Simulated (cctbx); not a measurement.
# Structure factors of NiSb: free atoms against the crystal

NiSb in the hexagonal space group P6₃/mmc; a = 3.970 Å and c = 5.171 Å. Static structure factors of the conventional cell, from a density by PBE in GPAW (a 450 eV cutoff and 7 × 7 × 5 k-points), are set against those of free spherical atoms at the same places. The geometry is the one relaxed with PBE. The run is spin-polarised and started ferromagnetic. The right panel gives the relative changes of the structure factors for X-rays and for electrons, without the weakest reflections.

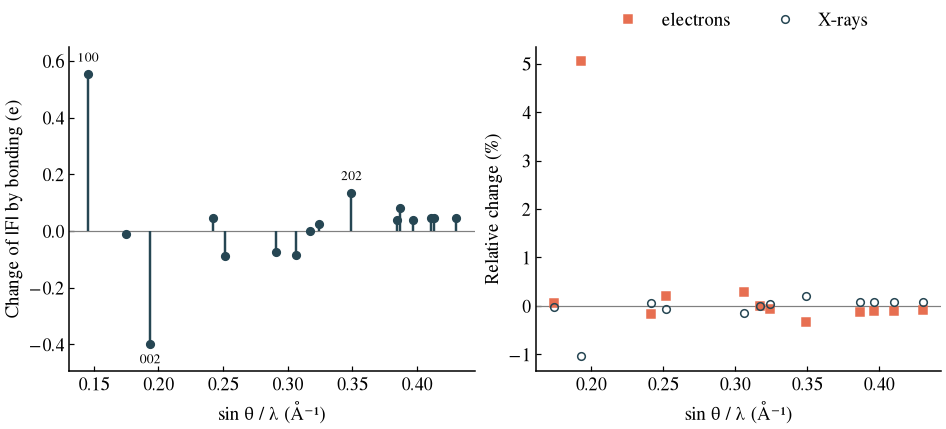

Among the reflections shown the largest change is on 100: |F| goes from 3.89 to 4.45 e, a change of +14.2 %. Past 0.29 Å⁻¹ no reflection shown changes by more than 0.14 e. Bonding rearranges the outer electrons, which are spread out and therefore scatter to small angles alone. Electrons feel the nuclei and the electrons together, and at low angles the two nearly cancel, so the same change of density weighs more: for electrons the structure factor of 002 changes by 5.0 %, for X-rays by −1.0 %.

```
reflection  d (Å)  free atoms (e)  crystal (e)  change (e)
       100  3.438            3.89         4.45       0.553
       101  2.863           73.64        73.63      −0.010
       002  2.585           38.10        37.70      −0.398
       102  2.066           79.66        79.70       0.046
       110  1.985          116.40       116.31      −0.088
       200  1.719            1.86         1.78      −0.075
       201  1.631           60.83        60.74      −0.085
       112  1.574           33.10        33.10       0.001
```

The structure is taken as given: this run doesn't tell whether it is the form that the compound takes at room conditions.

Unless a measurement is named, the values are calculated.

Wall times in the study that this comes from, which may hold more runs than are used here (NiSb), on shared hosts:

| program | run | level | atoms | k-mesh | cutoff | hardware | wall time |
| --- | --- | --- | --- | --- | --- | --- | --- |
| GPAW | SCF and density | PBE, spin-polarised | 4 | 7×7×5 | 450 eV | 4 MPI ranks of Arm Neoverse N1 | 49 s |
| cctbx | structure factors | – | – | – | – | 1 thread of Arm Neoverse N1 | 0.46 s |

Each time is that of one step. Some steps read the files of earlier runs, which need not all be listed here.
